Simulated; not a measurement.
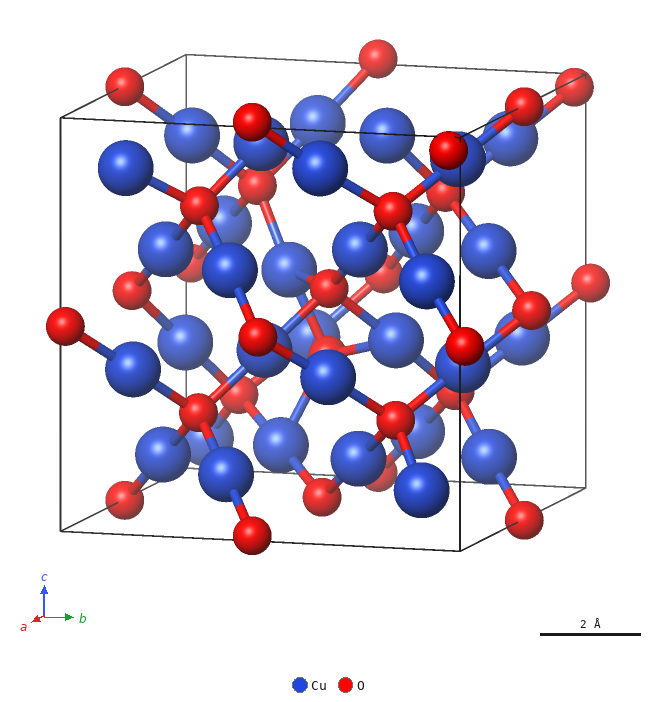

*The input geometry (ball-and-stick view of the cell of the calculation, seen slightly off an axis).*

Near neighbours in the crystal (not all of them lie inside the picture): Cu has 2 O at 1.77 to 1.86 Å; Cu has 3 O at 1.88 to 2.15 Å; O has 4 Cu at 1.77 to 2.15 Å.

## Run report: Cu32O17 (charge −1), single-point calculation (part 1 of 2)

The run: single-point calculation of Cu32O17 (defect cell, 49 atoms in the cell, total charge −1). Method and program: DFT, HSE06, PAW, plane waves (unnamed code).

## Input
```yaml
crystal:
  lattice:
    - [8.444739, 0.000000, 0.000000]
    - [0.000000, 8.444739, 0.000000]
    - [0.000000, 0.000000, 8.444739]
  atoms:
    - { symbol: Cu, position: [0.106993, 0.082790, 0.092026] }
    - { symbol: Cu, position: [0.133879, 0.136582, 0.618773] }
    - { symbol: Cu, position: [0.138415, 0.621380, 0.140138] }
    - { symbol: Cu, position: [0.134997, 0.618088, 0.623586] }
    - { symbol: Cu, position: [0.610202, 0.133939, 0.132757] }
    - { symbol: Cu, position: [0.627740, 0.146238, 0.632176] }
    - { symbol: Cu, position: [0.624242, 0.627532, 0.148518] }
    - { symbol: Cu, position: [0.655599, 0.641035, 0.659730], spin: 0.167 }
    - { symbol: Cu, position: [0.360402, 0.350287, 0.127835] }
    - { symbol: Cu, position: [0.332350, 0.362337, 0.548022], spin: 0.167 }
    - { symbol: Cu, position: [0.377660, 0.876745, 0.127506] }
    - { symbol: Cu, position: [0.389283, 0.879197, 0.626752] }
    - { symbol: Cu, position: [0.874338, 0.374918, 0.136845] }
    - { symbol: Cu, position: [0.880582, 0.386449, 0.631688] }
    - { symbol: Cu, position: [0.871609, 0.863490, 0.121308] }
    - { symbol: Cu, position: [0.891209, 0.882690, 0.630270] }
    - { symbol: Cu, position: [0.361102, 0.111188, 0.364281] }
    - { symbol: Cu, position: [0.383280, 0.135219, 0.869538] }
    - { symbol: Cu, position: [0.407611, 0.653224, 0.402717], spin: 0.167 }
    - { symbol: Cu, position: [0.388611, 0.625216, 0.893456] }
    - { symbol: Cu, position: [0.869645, 0.140553, 0.378504] }
    - { symbol: Cu, position: [0.871877, 0.122908, 0.864726] }
    - { symbol: Cu, position: [0.880369, 0.632221, 0.384711] }
    - { symbol: Cu, position: [0.898557, 0.617941, 0.891736] }
    - { symbol: Cu, position: [0.103859, 0.348229, 0.349810] }
    - { symbol: Cu, position: [0.141304, 0.373409, 0.874311] }
    - { symbol: Cu, position: [0.125912, 0.879992, 0.377322] }
    - { symbol: Cu, position: [0.135060, 0.853571, 0.858993] }
    - { symbol: Cu, position: [0.637976, 0.396615, 0.402545], spin: 0.167 }
    - { symbol: Cu, position: [0.632834, 0.386947, 0.900903] }
    - { symbol: Cu, position: [0.622605, 0.888405, 0.386676] }
    - { symbol: Cu, position: [0.636818, 0.880638, 0.886600] }
    - { symbol: O, position: [0.982216, 0.965774, 0.964846] }
    - { symbol: O, position: [0.000620, 0.012283, 0.496273] }
    - { symbol: O, position: [0.018092, 0.485684, 0.015560] }
    - { symbol: O, position: [0.007168, 0.496335, 0.494577] }
    - { symbol: O, position: [0.498470, 0.003000, 0.998520] }
    - { symbol: O, position: [0.501376, 0.022152, 0.506877] }
    - { symbol: O, position: [0.497741, 0.496546, 0.029740] }
    - { symbol: O, position: [0.317410, 0.454097, 0.343785], spin: 0.167 }
    - { symbol: O, position: [0.222234, 0.201727, 0.221594] }
    - { symbol: O, position: [0.268917, 0.262635, 0.736975] }
    - { symbol: O, position: [0.261505, 0.755662, 0.263550] }
    - { symbol: O, position: [0.275423, 0.735785, 0.744225] }
    - { symbol: O, position: [0.733265, 0.261318, 0.258927] }
    - { symbol: O, position: [0.751417, 0.269472, 0.762268] }
    - { symbol: O, position: [0.750399, 0.760396, 0.266979] }
    - { symbol: O, position: [0.784487, 0.764601, 0.777875] }
    - { symbol: O, position: [0.528686, 0.523987, 0.540157], spin: 0.167 }
  symmetry: { detect: false }
kpoints:
  mp_grid: { grid: [1, 1, 1], shift: [0.25, 0.25, 0.25] }
hamiltonian:
  xc: hse06
total_charge: -1
magnetization:
  spin_polarized: true
scf:
  occupations: { method: fermi_dirac, width: 0.01 }
output:
  forces: true
  eigenvalues: true
  populations: true
  charged_corrections: { epsilon: 7.5 }
  eigenstates: { kpoints: [[0.25, 0.25, 0.25]], e_range: [-6.0, 6.0], localisation: true }
  write_density: true
  write_potential: true
  elf: true
  volumetric_format: npy
```

Run on 1 × NVIDIA H100 80GB HBM3, 4 threads of AMD EPYC, 65 GiB of memory available, shared host.

Launch command:
```bash
dft run in.yaml --threads 4 --pin off --max-ram 61750MiB --runs-dir r --events-out ev --progress --plain --backend cuda --devices 0, --max-vram 37GiB
```

## Output
```
Pseudopotentials: kind: paw
Functional definition: HSE06
  parameter a = 0.25
  parameter omega = 0.11/bohr
  exchange = pbe_x - a*pbe_x_sr(omega) + a*exact_x_sr(omega)
  correlation = pbe_c
Crystal: 49 atoms, lattice volume = 602.225 Å³
Basis set: ecut = 420 eV, 11753 PW (Γ), exchange–correlation on 120×120×120 points (8 copies of the dense FFT grid, shifted against one another)
Bands: 428, of which v1, the nominal top of the filled ones, is band 356 counted from 1 (355 counted from 0)
Symmetry: 1 space group operations
k-points: 1
Non-local potential: Cu, projectors of the file, l = 0: 3, l = 1: 2, l = 2: 3, l = 3: 1
Non-local potential: O, projectors of the file, l = 0: 2, l = 1: 2, l = 2: 1
PAW form: soft (Blöchl's): semilocal exchange-correlation on the pseudo side does not see the compensation charge
PAW frozen core: Cu, regenerated for the run's functional, and the local potential with it (the file was generated under x = pbe(κ = 0.804, μ = 0.2195149727645171), c = pbe(β = 0.06672455060314922))
PAW frozen core: O, regenerated for the run's functional, and the local potential with it (the file was generated under x = pbe(κ = 0.804, μ = 0.2195149727645171), c = pbe(β = 0.06672455060314922))
PAW one-centre angular grid: Cu, 590 points (default); XC on 64 Gauss nodes
PAW one-centre angular grid: O, 110 points (default); XC on 96 Gauss nodes
Initial density: superposition of atomic densities (chi_scale 0.1, normalization cell, long waves kept (reshape's long-wave potential 0.39 eV rms))
Starting moments: Σ|m| = 1.002 μB on 6 of 49 sites
Initial wavefunctions: pseudopotential atomic-orbital guess
Functional: x = pbe(κ = 0.804, μ = 0.2195149727645171), c = pbe(β = 0.06672455060314922), warm-up for x = pbe(κ = 0.804, μ = 0.2195149727645171) + 0.25 (exact − pbe) at short range (hse, ω = 0.20786987370883472 Å⁻¹), c = pbe(β = 0.06672455060314922); HSE06 as pw.x's `hse` composes it (authors' and Libxc's form: `xc: wpbeh`)
iter 1 solved again at ethr=4.86e-3 eV; its pass at ethr=1.00e-1 eV (dr2=3.45e1 eV) is discarded
SCF iter   1: F=—  HF=-221619.734746 eV  |F-HF|=—  |Δ(HF+E_count)|=         —  Δρ=4.75e-2 (↑4.67e-2 ↓4.75e-2)  dr2=3.65e1  dr2_m=1.81e-1  M=0.970 μB ∫|m|=1.043 μB  β_m=0.30  ethr=4.86e-3  ⟨swp⟩=18.0  Hψ=4459  notcnv=0
preconditioner: auto → none  [insulator: Δε(μ)=0.083 eV  Ē_g=9.995 eV  σ=0.010 eV  W_gap=0.97  n_scr=250 (ndim 8)  ℏωp=32.3 eV  f_vac=0.010  D(μ)=3.10/eV (n_scr^D=6)]
SCF iter   2: F=—  HF=-221619.419289 eV  |F-HF|=—  |Δ(HF+E_count)|=   3.15e-1  Δρ=3.68e-2 (↑2.91e-2 ↓3.68e-2)  dr2=3.10e1  dr2_m=1.91e-1  M=0.241 μB ∫|m|=0.343 μB  β_m=0.30  ethr=4.86e-3  ⟨swp⟩=5.0  Hψ=2178  notcnv=0
preconditioner: auto → Kerker (q_TF=auto, 2.805 Å⁻¹)  [metal: Δε(μ)=0.010 eV  Ē_g=10.429 eV  σ=0.010 eV  W_gap=0.24  n_scr=250 (ndim 8)  ℏωp=32.3 eV  f_vac=0.010  D(μ)=47.10/eV (n_scr^D=514)]
spin=Collinear: Kerker preconditioning applied to the charge; magnetization (m = ρ↑ − ρ↓) channel mixes plain (no charge-response kernel on spin).
SCF iter   3: F=—  HF=-221615.916558 eV  |F-HF|=—  |Δ(HF+E_count)|=    3.50e0  Δρ=1.83e-2 (↑1.52e-2 ↓1.83e-2)  dr2=3.16e0  dr2_m=1.77e-1  M=0.964 μB ∫|m|=1.026 μB  β_m=0.30  ethr=4.37e-3  ⟨swp⟩=4.0  Hψ=1808  notcnv=0
SCF iter   4: F=—  HF=-221616.395689 eV  |F-HF|=—  |Δ(HF+E_count)|=   4.79e-1  Δρ=1.57e-2 (↑1.17e-2 ↓1.57e-2)  dr2=2.72e0  dr2_m=1.25e-1  M=0.998 μB ∫|m|=1.067 μB  β_m=0.30  ethr=4.44e-4  ⟨swp⟩=5.0  Hψ=1953  notcnv=0
SCF iter   5: F=—  HF=-221616.269850 eV  |F-HF|=—  |Δ(HF+E_count)|=   1.26e-1  Δρ=6.91e-3 (↑6.43e-3 ↓6.91e-3)  dr2=9.91e-1  dr2_m=4.86e-2  M=1.000 μB ∫|m|=1.079 μB  β_m=0.30  ethr=3.83e-4  ⟨swp⟩=5.0  Hψ=1728  notcnv=0
SCF iter   6: F=—  HF=-221616.073748 eV  |F-HF|=—  |Δ(HF+E_count)|=   1.96e-1  Δρ=4.64e-3 (↑4.10e-3 ↓4.64e-3)  dr2=2.72e-1  dr2_m=3.18e-2  M=1.000 μB ∫|m|=1.089 μB  β_m=0.30  ethr=1.39e-4  ⟨swp⟩=5.0  Hψ=1788  notcnv=0
SCF iter   7: F=—  HF=-221616.107636 eV  |F-HF|=—  |Δ(HF+E_count)|=   3.39e-2  Δρ=3.81e-3 (↑2.88e-3 ↓3.81e-3)  dr2=1.19e-1  dr2_m=2.44e-2  M=1.000 μB ∫|m|=1.103 μB  β_m=0.30  ethr=3.83e-5  ⟨swp⟩=7.0  Hψ=1964  notcnv=0  defer=4
SCF iter   8: F=—  HF=-221616.136386 eV  |F-HF|=—  |Δ(HF+E_count)|=   2.88e-2  Δρ=2.51e-3 (↑2.05e-3 ↓2.51e-3)  dr2=6.94e-2  dr2_m=1.24e-2  M=1.000 μB ∫|m|=1.108 μB  β_m=0.30  ethr=1.68e-5  ⟨swp⟩=6.0  Hψ=1765  notcnv=0  defer=6
SCF iter   9: F=—  HF=-221616.149486 eV  |F-HF|=—  |Δ(HF+E_count)|=   1.31e-2  Δρ=1.52e-3 (↑1.52e-3 ↓1.43e-3)  dr2=1.76e-2  dr2_m=8.19e-3  M=1.000 μB ∫|m|=1.115 μB  β_m=0.30  ethr=9.76e-6  ⟨swp⟩=7.5  Hψ=2338  notcnv=0  defer=4
Mixer restart at iter 9: flushing history
spin-set hold released at iteration 9 (site moments contracting): the magnetisation degrees of freedom join the quasi-Newton model from the next iteration; the mixer history was flushed
SCF iter  10: F=—  HF=-221616.149025 eV  |F-HF|=—  |Δ(HF+E_count)|=   4.61e-4  Δρ=1.12e-3 (↑1.12e-3 ↓1.01e-3)  dr2=9.21e-3  dr2_m=4.84e-3  M=1.000 μB ∫|m|=1.120 μB  β_m=0.60  ethr=2.47e-6  ⟨swp⟩=6.0  Hψ=1732  notcnv=0  defer=4
SCF iter  11: F=—  HF=-221616.153467 eV  |F-HF|=—  |Δ(HF+E_count)|=   4.44e-3  Δρ=1.16e-3 (↑1.16e-3 ↓1.15e-3)  dr2=2.13e-2  dr2_m=5.87e-4  M=1.000 μB ∫|m|=1.132 μB  β_m=0.47  ethr=1.30e-6  ⟨swp⟩=7.0  Hψ=2337  notcnv=0  defer=4
SCF iter  12: F=—  HF=-221616.150122 eV  |F-HF|=—  |Δ(HF+E_count)|=   3.34e-3  Δρ=2.61e-4 (↑2.61e-4 ↓2.60e-4)  dr2=2.50e-3  dr2_m=7.00e-5  M=1.000 μB ∫|m|=1.138 μB  β_m=0.70  ethr=1.30e-6  ⟨swp⟩=5.5  Hψ=2214  notcnv=0  defer=4
SCF iter  13: F=—  HF=-221616.150493 eV  |F-HF|=—  |Δ(HF+E_count)|=   3.70e-4  Δρ=6.05e-4 (↑4.16e-4 ↓6.05e-4)  dr2=4.74e-3  dr2_m=1.14e-4  M=1.000 μB ∫|m|=1.140 μB  β_m=0.54  ethr=3.51e-7  ⟨swp⟩=5.0  Hψ=2011  notcnv=0  defer=4
SCF iter  14: F=—  HF=-221616.149930 eV  |F-HF|=—  |Δ(HF+E_count)|=   5.62e-4  Δρ=2.56e-4 (↑1.25e-4 ↓2.56e-4)  dr2=1.10e-3  dr2_m=3.11e-5  M=1.000 μB ∫|m|=1.141 μB  β_m=0.48  ethr=3.51e-7  ⟨swp⟩=5.0  Hψ=1996  notcnv=0  defer=4
SCF iter  15: F=—  HF=-221616.149863 eV  |F-HF|=—  |Δ(HF+E_count)|=   6.79e-5  Δρ=1.94e-4 (↑1.21e-4 ↓1.94e-4)  dr2=6.51e-4  dr2_m=1.60e-5  M=1.000 μB ∫|m|=1.142 μB  β_m=0.46  ethr=1.54e-7  ⟨swp⟩=5.0  Hψ=1646  notcnv=0  defer=4
SCF iter  16: F=—  HF=-221616.149833 eV  |F-HF|=—  |Δ(HF+E_count)|=   2.94e-5  Δρ=7.33e-5 (↑6.00e-5 ↓7.33e-5)  dr2=2.90e-4  dr2_m=1.80e-6  M=1.000 μB ∫|m|=1.142 μB  β_m=0.56  ethr=9.16e-8  ⟨swp⟩=4.0  Hψ=1573  notcnv=0  defer=2
SCF iter  17: F=—  HF=-221616.149839 eV  |F-HF|=—  |Δ(HF+E_count)|=   6.33e-6  Δρ=1.41e-4 (↑8.00e-5 ↓1.41e-4)  dr2=3.22e-4  dr2_m=9.09e-6  M=1.000 μB ∫|m|=1.142 μB  β_m=0.44  ethr=4.07e-8  ⟨swp⟩=5.0  Hψ=1876  notcnv=0  defer=3
SCF iter  18: F=—  HF=-221616.149800 eV  |F-HF|=—  |Δ(HF+E_count)|=   3.93e-5  Δρ=7.02e-5 (↑3.45e-5 ↓7.02e-5)  dr2=8.29e-5  dr2_m=4.33e-6  M=1.000 μB ∫|m|=1.142 μB  β_m=0.41  ethr=4.07e-8  ⟨swp⟩=5.0  Hψ=1617  notcnv=0  defer=3
SCF iter  19: F=—  HF=-221616.149795 eV  |F-HF|=—  |Δ(HF+E_count)|=   4.68e-6  Δρ=4.32e-5 (↑2.71e-5 ↓4.32e-5)  dr2=3.75e-5  dr2_m=1.82e-6  M=1.000 μB ∫|m|=1.142 μB  β_m=0.43  ethr=1.17e-8  ⟨swp⟩=5.5  Hψ=1586  notcnv=0  defer=2
Initial density: handed on by an earlier stage of this run
Starting moments: Σ|m| = 1.002 μB on 6 of 49 sites; this step starts from the density that it was given
Initial wavefunctions: those handed on with the density
Functional: x = pbe(κ = 0.804, μ = 0.2195149727645171) + 0.25 (exact − pbe) at short range (hse, ω = 0.20786987370883472 Å⁻¹), c = pbe(β = 0.06672455060314922); HSE06 as pw.x's `hse` composes it (authors' and Libxc's form: `xc: wpbeh`)
Exchange kernel: α = 0.2500, screened, ω = 0.2079 Å⁻¹, Wigner–Seitz truncation, v(0) = 812.3253 eV·Å³, q-mesh 1×1×1, nearest image of the exchange supercell L = 8.44 Å, pair-density grid 45×45×45, without the augmentation charges, whose exchange is taken in its separable form (sized by the pseudopotential files, 60×60×60 at the most), smooth part of the exchange summed in real space on grids 42×48
Frozen-core exchange: fock
preconditioner: auto → none  [insulator: Δε(μ)=1.234 eV  Ē_g=12.943 eV  σ=0.010 eV  W_gap=1.00  n_scr=250 (ndim 8)  ℏωp=32.3 eV  f_vac=0.022  D(μ)=0.00/eV (n_scr^D=0)]
hybrid outer 1: dexx = +7.137e-1 eV, tail = 3.42e-3 eV
preconditioner: auto → none  [insulator: Δε(μ)=1.314 eV  Ē_g=12.609 eV  σ=0.010 eV  W_gap=1.00  n_scr=250 (ndim 8)  ℏωp=32.3 eV  f_vac=0.031  D(μ)=0.00/eV (n_scr^D=0)]
SCF iter  15: F=—  HF=-221583.873209 eV  |F-HF|=—  |Δ(HF+E_count)|=  1.46e-10  Δρ=2.08e-7 (↑1.92e-7 ↓2.08e-7)  dr2=2.61e-10  dr2_m=1.64e-10  M=1.000 μB ∫|m|=1.410 μB  β_m=0.60  ethr=1.06e-11 (applied; sched 1.00e-12)  ⟨swp⟩=13.0  Hψ=1591  notcnv=0
SCF iter  16: F=—  HF=-221583.873209 eV  |F-HF|=—  |Δ(HF+E_count)|=  2.33e-10  Δρ=1.89e-7 (↑1.45e-7 ↓1.89e-7)  dr2=4.71e-10  dr2_m=3.89e-11  M=1.000 μB ∫|m|=1.410 μB  β_m=0.52  ethr=1.06e-11 (applied; sched 1.00e-12)  ⟨swp⟩=14.0  Hψ=1593  notcnv=0
SCF iter  17: F=-221583.873209 eV  HF=-221583.873209 eV  |F-HF|=0.00e0  |Δ(HF+E_count)|=  1.16e-10  Δρ=9.17e-8 (↑9.17e-8 ↓7.87e-8)  dr2=8.57e-11  dr2_m=1.64e-11  M=1.000 μB ∫|m|=1.410 μB  ethr=1.05e-11 (applied; sched 1.00e-12)  ⟨swp⟩=12.0  Hψ=1589  notcnv=0
SCF 3 converged in 17 iterations: F = -221583.873209 eV  dr2 = 8.57e-11
  Residual-converged pass: ⟨swp⟩=2.5  Hψ=1552  notcnv=0  max |occ|·‖R‖ = 2.7e-7 eV (tolerance 2.7e-7 eV)  dr2=1.02e-10  dr2_m=1.75e-11  dr2_onsite=4.60e-11  max |Δocc| = 0.0e0
  greatest PAW one-centre occupation: 1.000 electrons in one spin orbital (limit 2), on the Cu atom at site 9 (counted from 0), in its partial waves of l = 1
hybrid outer 2: dexx = +7.528e-5 eV, tail = 2.63e-6 eV, Δε = 1.85e-2 eV (about 9.19e-4 eV left of the loop's levels), ΔF = 3.30e-2 eV/Å (tail 5.85e-3)
```

The HSE06 single point behind this (49 atoms in its input) needed 63 s on one NVIDIA H100 GPU, with 4 threads of AMD EPYC 7R13. The machine was shared with other jobs. The unnamed code was a development build.
